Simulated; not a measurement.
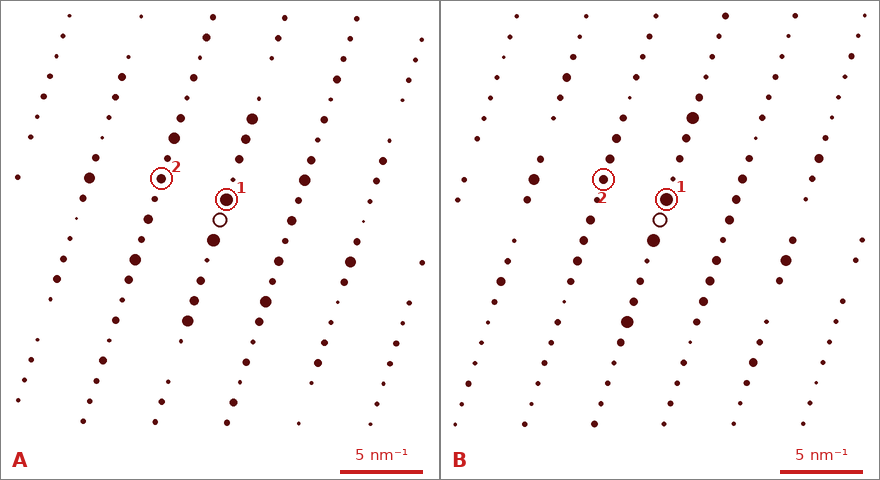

Kinematic electron diffraction patterns (200 kV, B = 0.5 Å², same scale) along [101] of the run's own cell, for the start and the end of one relaxation of NiClO with DFT, PAW plane waves, pbesol, spin-orbit. k mesh 5×3×6. The start is a generated model structure, and the relaxation ends in the nearest stationary point of its symmetry, not necessarily the ground state. Spot 1 is 0 -1 0 and spot 2 is 1 -1 -1 in both.

Start structure:

```
CELL_PARAMETERS angstrom
3.72527 0.00000 0.00000
0.00000 7.59955 0.00000
0.00000 0.00000 3.27824
ATOMIC_POSITIONS crystal
Ni 0.00000 0.09700 0.50000
Ni 0.50000 0.90300 0.00000
Cl 0.00000 0.30500 0.00000
Cl 0.50000 0.69500 0.50000
O 0.00000 0.91700 0.00000
O 0.50000 0.08300 0.50000
```

### Which pattern belongs to the start structure, and which to the relaxed one?

B is the start: its cell gives d(1) = 7.600 Å, d(2) = 2.341 Å and an angle of 72.1°. A is the relaxed structure, with d(1) = 7.682 Å (+1.1 %), d(2) = 2.270 Å (-3.0 %) and 72.8°.

### Name reflections whose intensity changes strongly on relaxation.

0 6 0 goes from 11 to 0.33 % of the strongest spot; 1 -8 -1 goes from 3.8 to 14 % of the strongest spot; 1 2 -1 goes from 21 to 7.3 % of the strongest spot.

### Summarise the relaxation behind the change.

The volume changed by -4.7 % to 14.74 Å³ an atom; with the mean shift removed, the atoms moved by up to 0.23 Å relative to the cell; the space group stayed Pmmn (No. 59); the free energy fell by 120 meV an atom. Relaxed cell: a = 3.739 Å, b = 7.682 Å, c = 3.079 Å, α = 90.00°, β = 90.00°, γ = 90.00°.

The run behind this (6 atoms in its input) needed 16 min of wall time on 2 threads of Arm Neoverse V1, with a peak memory of 0.98 GiB. Command: `dft run input.yaml --threads 2 --pin off --max-ram 3584MiB --backend cpu --events-out ev --progress --plain --runs-dir out`. The host was shared, and the program was a development build.
